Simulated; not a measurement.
**Two runs on ZrS2**

System: ZrS2 (slab, 6 atoms in the cell).
Method of the first run: DFT, PBE, dispersion d3bj, plane waves, PAW, PAW set soft_1, no spin polarisation.

Text and figures count atoms from 1; the logs count them from 0 in places.

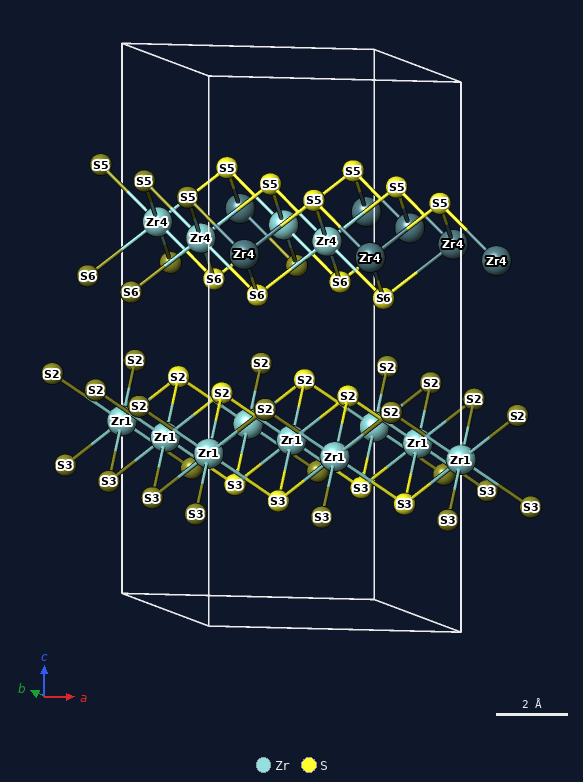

**Figure 1.** The structure as given in the input (ball-and-stick view of the 2 × 2 repeat of the cell, with the vacuum cut short, seen slightly off an axis; neighbours outside the cell are drawn fainter; atoms are numbered from 1 in the order of the input). An atom can appear more than once, as a periodic image.

The input, the first run:
```yaml
crystal:
  lattice:
    - [3.6492442636, 0.0, 0.0]
    - [-1.8246221318, 3.1603382369, 0.0]
    - [0.0, 0.0, 23.3346170421]
  atoms:
    - { symbol: Zr, position: [0.0, 0.0, 0.2553481436] }
    - { symbol: S, position: [0.3333333333, 0.6666666667, 0.3176563208] }
    - { symbol: S, position: [0.6666666667, 0.3333333333, 0.1928465332] }
    - { symbol: Zr, position: [1.1666666667, 1.6666666667, 0.5077636364] }
    - { symbol: S, position: [0.8333333333, 1.0, 0.5702461481] }
    - { symbol: S, position: [0.5, 1.3333333333, 0.4454572493] }
kpoints:
  mp_grid: { grid: [9, 9, 1] }
hamiltonian:
  xc: pbe
  pseudopotentials: { kind: paw, paw: { folder: soft_1 } }
  dispersion: d3bj
scf:
  occupations: { method: gaussian, width: 0.05 }
  mixing: { preconditioner: ldos }
output:
  forces: true
  eigenvalues: true
efield:
  axis: 3
  dipole_correction: true
  ramp_width: 0.04
```

Command:
```bash
dft run input.yaml --threads 1 --pin off --max-ram 3072MiB --backend cpu --events-out ev --progress --plain --runs-dir out
```

Hardware: 1 thread of Intel Xeon (Sapphire Rapids), 16 GiB of memory available, shared host.

Output, shortened to warnings, some set-up lines, iterations and results (the first run):
```
Basis set: ecut = 420 eV, 5189 PW (Γ), exchange–correlation on 50×50×320 points (8 copies of the dense FFT grid, shifted against one another)
Symmetry: 1 space group operations
k-points: 41 of 81 (time reversal used)
Initial density: superposition of atomic densities (neutral atoms: chi_scale 0, normalization atom)
[...]
SCF iter   1: F=—  HF=-11988.672348 eV  |F-HF|=—  |Δ(HF+E_count)|=         —  Δρ=3.62e-2  dr2=5.60e0  ethr=3.10e-3  p=0.000 e·Å  D=7.37e-9 V/Å  ΔV_dip=-0.00 eV  …
SCF iter   2: F=—  HF=-11992.804838 eV  |F-HF|=—  |Δ(HF+E_count)|=    4.13e0  Δρ=7.73e-2  dr2=3.53e1  ethr=3.10e-3  p=0.005 e·Å  D=3.47e-3 V/Å  ΔV_dip=-0.08 eV  …
SCF iter   3: F=—  HF=-11987.252801 eV  |F-HF|=—  |Δ(HF+E_count)|=    5.55e0  Δρ=1.45e-2  dr2=9.73e-1  ethr=3.10e-3  p=0.001 e·Å  D=8.71e-4 V/Å  ΔV_dip=-0.02 eV  …
SCF iter   4: F=—  HF=-11987.056575 eV  |F-HF|=—  |Δ(HF+E_count)|=   1.96e-1  Δρ=3.25e-3  dr2=5.17e-2  ethr=2.03e-3  p=-0.021 e·Å  D=-1.42e-2 V/Å  ΔV_dip=0.33 eV  …
SCF iter   5: F=—  HF=-11987.061660 eV  |F-HF|=—  |Δ(HF+E_count)|=   5.08e-3  Δρ=2.33e-3  dr2=9.51e-2  ethr=1.08e-4  p=0.032 e·Å  D=2.15e-2 V/Å  ΔV_dip=-0.50 eV  …
SCF iter   6: F=—  HF=-11987.048881 eV  |F-HF|=—  |Δ(HF+E_count)|=   1.28e-2  Δρ=8.18e-4  dr2=9.96e-3  ethr=1.08e-4  p=-0.007 e·Å  D=-4.40e-3 V/Å  ΔV_dip=0.10 eV  …
SCF iter   7: F=—  HF=-11987.047774 eV  |F-HF|=—  |Δ(HF+E_count)|=   1.11e-3  Δρ=4.19e-4  dr2=2.54e-3  ethr=2.08e-5  p=-0.000 e·Å  D=-2.04e-4 V/Å  ΔV_dip=0.00 eV  …
SCF iter   8: F=—  HF=-11987.047459 eV  |F-HF|=—  |Δ(HF+E_count)|=   3.15e-4  Δρ=2.06e-4  dr2=2.16e-4  ethr=5.29e-6  p=0.002 e·Å  D=1.28e-3 V/Å  ΔV_dip=-0.03 eV  …
SCF iter   9: F=—  HF=-11987.047442 eV  |F-HF|=—  |Δ(HF+E_count)|=   1.76e-5  Δρ=1.00e-4  dr2=4.25e-5  ethr=4.51e-7  p=0.002 e·Å  D=1.07e-3 V/Å  ΔV_dip=-0.02 eV  …
SCF iter  10: F=—  HF=-11987.047515 eV  |F-HF|=—  |Δ(HF+E_count)|=   7.36e-5  Δρ=4.29e-5  dr2=2.75e-6  ethr=8.85e-8  p=0.002 e·Å  D=1.27e-3 V/Å  ΔV_dip=-0.03 eV  …
SCF iter  11: F=—  HF=-11987.047521 eV  |F-HF|=—  |Δ(HF+E_count)|=   5.90e-6  Δρ=9.89e-6  dr2=2.88e-7  ethr=5.74e-9  p=0.002 e·Å  D=1.32e-3 V/Å  ΔV_dip=-0.03 eV  …
SCF iter  12: F=-11987.047522 eV  HF=-11987.047522 eV  |F-HF|=3.31e-8  |Δ(HF+E_count)|=   3.40e-7  Δρ=2.44e-6  dr2=1.26e-8  ethr=2.08e-10  p=0.002 e·Å  D=1.33e-3 V/Å  …
SCF 1 converged in 12 iterations: F = -11987.047522 eV  dr2 = 1.26e-8
SCF converged after 12 iterations
Free energy (F): -11987.047522 eV
Harris-Foulkes:  -11987.047522 eV  (|F-HF|=3.31e-8)
Internal energy: -11987.047522 eV  (E = F + TS)
E sigma→0 (E₀):  -11987.047522 eV
Fermi energy:    0.899248 eV
Dipole field:    D = 0.001292 V/Å  (p = 0.001922 e·Å, saw-weighted, corrected)
Work function:   Φ+ = 5.8454 eV   Φ− = 5.8756 eV
Levels:          The Fermi level and band energies are counted from a zero that moves with the ramp; work functions are not
--- Per-component energies (eV) ---
  E_band       = -646.975275
  E_kinetic    = 1054.222552
  E_local      = -22268.548862  (includes V_loc(G=0)·N_el)
  E_nonlocal   = 283.217993
  E_hartree    = 10604.133086
  E_xc         = -666.679193
  E_vxc        = -698.280161  (∫ρ·V_xc dr)
  E_paw        = -8360.760419  (= ΣΔE_a)
  E_vpaw       = -225.850507  (= ΣTr[D̂ρ^β])
  E_aug_tail   = -0.000048  (compensation charges beyond the density's cutoff)
  E_efield     = 0.000001  (sawtooth field / dipole correction)
  E_vefield    = -0.000008  (∫n·V_field dr)
  E_ewald      = 7369.137899
  E_disp       = -1.770531  (pairwise vdW)
  E_smearing   = -0.000000  (= −TS)
  E_closure    = 0.000000  (closes the sum)
  Σ components = -11987.047522   (vs F -11987.047522, Δ=0.00e0)
--- Forces (eV/Å), atoms counted from 1 ---
  atom   1  Zr    -0.00552930    -0.00241543    -0.00087492
  atom   2  S     -0.02590640     0.01839740    -0.00093607
  atom   3  S     -0.00465378     0.00482186     0.00161485
  atom   4  Zr    -0.00983858     0.00015636    -0.00129066
  atom   5  S      0.00988178    -0.00376561     0.00008456
  atom   6  S      0.03604738    -0.01719500     0.00137498
  max |Σ_I F_I| component: 2.73e-5 eV/Å
```

The input of the second run differs as follows (lines with − go, lines with + come):
```diff
-    - { symbol: Zr, position: [0.0, 0.0, 0.2553481436] }
-    - { symbol: S, position: [0.3333333333, 0.6666666667, 0.3176563208] }
+    - { symbol: Zr, position: [0.0, 0.0, 0.2553357548] }
+    - { symbol: S, position: [0.3333333333, 0.6666666667, 0.3176549595] }
-    - { symbol: Zr, position: [1.1666666667, 1.6666666667, 0.5077636364] }
-    - { symbol: S, position: [0.8333333333, 1.0, 0.5702461481] }
-    - { symbol: S, position: [0.5, 1.3333333333, 0.4454572493] }
+    - { symbol: Zr, position: [1.3333333333, 1.6666666667, 0.5043788225] }
+    - { symbol: S, position: [1.0, 1.0, 0.5668506161] }
+    - { symbol: S, position: [0.6666666667, 1.3333333333, 0.4420774311] }
-  mixing: { preconditioner: ldos }
+  algorithm: density_mixing
```

Predict how the results change.

With the same functional and potentials, the second run lies 2.3 meV per atom lower. The gap on the mesh goes from 1.03 to 1.07 eV. The largest force goes from 0.040 to 0.000 eV/Å. The SCF takes 11 iterations against 12. The irreducible k-points go from 41 to 12. On the same kind of shared host the second run took about 0.26 times as long.

Output, shortened to warnings, some set-up lines, iterations and results (the second run):
```
Basis set: ecut = 420 eV, 5189 PW (Γ), exchange–correlation on 50×50×320 points (8 copies of the dense FFT grid, shifted against one another)
Symmetry: 6 space group operations
k-points: 12 of 81 (time reversal used)
Initial density: superposition of atomic densities (neutral atoms: chi_scale 0, normalization atom)
[...]
SCF iter   1: F=—  HF=-11988.682928 eV  |F-HF|=—  |Δ(HF+E_count)|=         —  Δρ=3.62e-2  dr2=5.59e0  ethr=3.10e-3  p=-0.000 e·Å  D=-4.14e-8 V/Å  ΔV_dip=0.00 eV  …
SCF iter   2: F=—  HF=-11987.158964 eV  |F-HF|=—  |Δ(HF+E_count)|=    1.52e0  Δρ=1.40e-2  dr2=7.26e-1  ethr=3.10e-3  p=0.001 e·Å  D=6.28e-4 V/Å  ΔV_dip=-0.01 eV  …
SCF iter   3: F=—  HF=-11987.058758 eV  |F-HF|=—  |Δ(HF+E_count)|=   1.00e-1  Δρ=6.83e-3  dr2=1.13e-1  ethr=1.51e-3  p=0.002 e·Å  D=1.51e-3 V/Å  ΔV_dip=-0.04 eV  …
SCF iter   4: F=—  HF=-11987.058557 eV  |F-HF|=—  |Δ(HF+E_count)|=   2.00e-4  Δρ=2.05e-3  dr2=1.29e-2  ethr=2.36e-4  p=0.002 e·Å  D=1.49e-3 V/Å  ΔV_dip=-0.03 eV  …
SCF iter   5: F=—  HF=-11987.061331 eV  |F-HF|=—  |Δ(HF+E_count)|=   2.77e-3  Δρ=5.97e-4  dr2=5.57e-3  ethr=2.68e-5  p=0.004 e·Å  D=2.50e-3 V/Å  ΔV_dip=-0.06 eV  …
SCF iter   6: F=—  HF=-11987.060870 eV  |F-HF|=—  |Δ(HF+E_count)|=   4.61e-4  Δρ=2.84e-4  dr2=4.41e-4  ethr=1.16e-5  p=0.003 e·Å  D=1.80e-3 V/Å  ΔV_dip=-0.04 eV  …
SCF iter   7: F=—  HF=-11987.060973 eV  |F-HF|=—  |Δ(HF+E_count)|=   1.03e-4  Δρ=8.15e-5  dr2=4.59e-5  ethr=9.19e-7  p=0.003 e·Å  D=1.89e-3 V/Å  ΔV_dip=-0.04 eV  …
SCF iter   8: F=—  HF=-11987.061037 eV  |F-HF|=—  |Δ(HF+E_count)|=   6.40e-5  Δρ=3.11e-5  dr2=7.99e-6  ethr=9.55e-8  p=0.003 e·Å  D=1.94e-3 V/Å  ΔV_dip=-0.05 eV  …
SCF iter   9: F=—  HF=-11987.061036 eV  |F-HF|=—  |Δ(HF+E_count)|=   9.91e-7  Δρ=1.15e-5  dr2=8.66e-7  ethr=1.66e-8  p=0.003 e·Å  D=1.89e-3 V/Å  ΔV_dip=-0.04 eV  …
SCF iter  10: F=—  HF=-11987.061036 eV  |F-HF|=—  |Δ(HF+E_count)|=   3.67e-9  Δρ=3.60e-6  dr2=1.65e-7  ethr=1.80e-9  p=0.003 e·Å  D=1.94e-3 V/Å  ΔV_dip=-0.05 eV  …
SCF iter  11: F=-11987.061036 eV  HF=-11987.061036 eV  |F-HF|=1.72e-9  |Δ(HF+E_count)|=   1.87e-8  Δρ=1.58e-6  dr2=1.11e-8  ethr=2.08e-10  p=0.003 e·Å  D=1.91e-3 V/Å  …
SCF 1 converged in 11 iterations: F = -11987.061036 eV  dr2 = 1.11e-8
SCF converged after 11 iterations
Free energy (F): -11987.061036 eV
Harris-Foulkes:  -11987.061036 eV  (|F-HF|=1.72e-9)
Internal energy: -11987.061036 eV  (E = F + TS)
E sigma→0 (E₀):  -11987.061036 eV
Fermi energy:    0.904168 eV
Dipole field:    D = 0.001950 V/Å  (p = 0.002901 e·Å, saw-weighted, corrected)
Work function:   Φ+ = 5.8312 eV   Φ− = 5.8767 eV
Levels:          The Fermi level and band energies are counted from a zero that moves with the ramp; work functions are not
--- Per-component energies (eV) ---
  E_band       = -646.994939
  E_kinetic    = 1054.268169
  E_local      = -22623.151470  (includes V_loc(G=0)·N_el)
  E_nonlocal   = 283.220190
  E_hartree    = 10781.418364
  E_xc         = -666.706143
  E_vxc        = -698.321238  (∫ρ·V_xc dr)
  E_paw        = -8360.761555  (= ΣΔE_a)
  E_vpaw       = -225.851522  (= ΣTr[D̂ρ^β])
  E_aug_tail   = -0.000048  (compensation charges beyond the density's cutoff)
  E_efield     = 0.000003  (sawtooth field / dipole correction)
  E_vefield    = -0.000013  (∫n·V_field dr)
  E_ewald      = 7546.437820
  E_disp       = -1.786365  (pairwise vdW)
  E_smearing   = -0.000000  (= −TS)
  E_closure    = 0.000000  (closes the sum)
  Σ components = -11987.061036   (vs F -11987.061036, Δ=0.00e0)
--- Forces (eV/Å), atoms counted from 1 ---
  atom   1  Zr    -0.00000000     0.00000000    -0.00023577
  atom   2  S     -0.00000000     0.00000000    -0.00017634
  atom   3  S      0.00000000    -0.00000000     0.00028110
  atom   4  Zr    -0.00000000     0.00000000    -0.00012151
  atom   5  S      0.00000000    -0.00000000    -0.00001465
  atom   6  S     -0.00000000     0.00000000     0.00024226
  max |Σ_I F_I| component: 2.49e-5 eV/Å
```

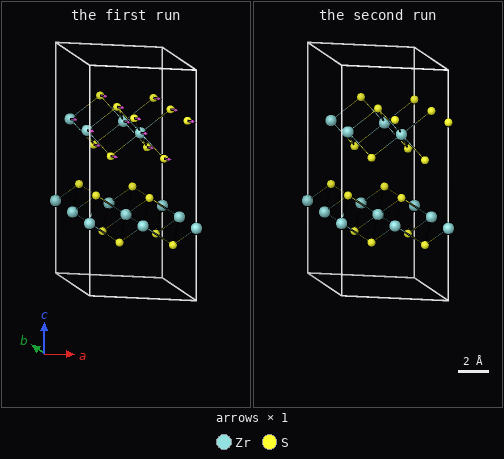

**Figure 2.** The two input geometries at one scale (ball-and-stick view of the 2 × 2 repeat of the cell, with the vacuum cut short, seen slightly off an axis). The pink arrows on the first give the shifts of the atoms relative to the cell, at true length. The largest moves, 0.61 Å, are those of Zr and S atoms. Largest moves by element: S 0.61 Å, Zr 0.61 Å. The cell doesn't change.

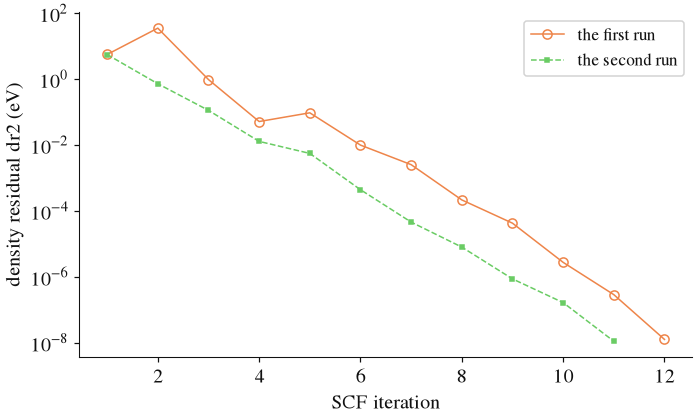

**Figure 3.** Convergence of the two runs: density residual dr2 against the SCF iteration. The first run takes 12 iterations in all, and the second run takes 11.

The two runs side by side:

| quantity | the first run | the second run |
| --- | --- | --- |
| outcome | converged | converged |
| free energy per atom (eV) | −1997.8413 | −1997.8435 |
| gap on the mesh (eV) | 1.03 | 1.07 |
| largest force (eV/Å) | 0.040 | 0.000 |
| SCF iterations | 12 | 11 |
| irreducible k-points | 41 | 12 |
| plane waves at Γ | 5189 | 5189 |
| wall time (shared host) | 30 s | 7.7 s |
